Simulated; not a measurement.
# Which axis? Three views of Ga₂AsP

Ga₂AsP (space group P4̄m2, No. 115); a = 3.922 Å and c = 5.548 Å. Cell and atoms were relaxed with PBEsol.

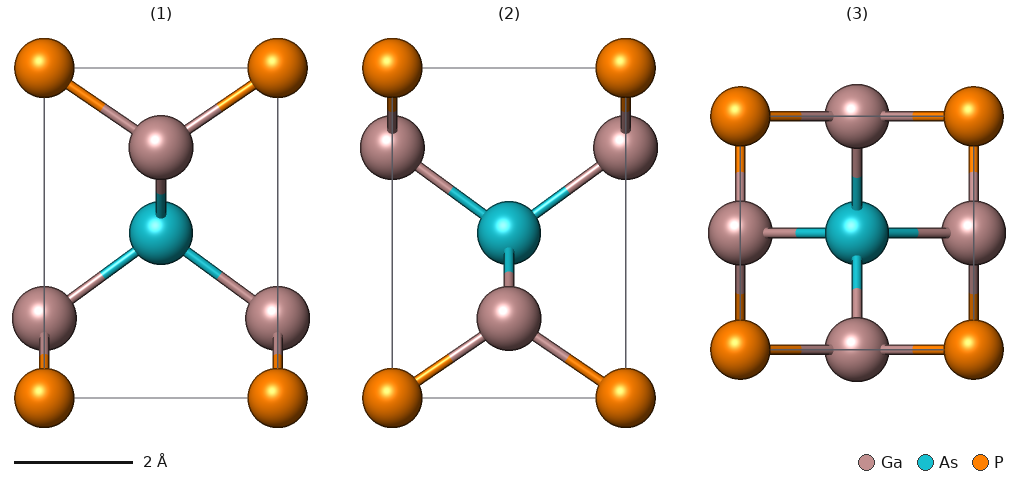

## Read from the plot

1. Which panel looks down c?

## Answers

1. Panel (3). Down c the outline of a tetragonal cell is a square, 3.92 Å on a side. The other two show rectangles of 3.92 by 5.55 Å.

Atoms that lie behind one another merge in such a view: the 13 balls drawn show at 8 places down a, 8 places down b and 9 places down c.

This arrangement was built for the calculation; it isn't taken from a measured crystal.

Cost of the run (cell relaxation, PBEsol, Ga2AsP, 4 atoms, k-mesh 8×8×6, cutoff 420 eV): 25 s of wall time on 2 threads of Intel Xeon Platinum 8488C (Sapphire Rapids), shared host.
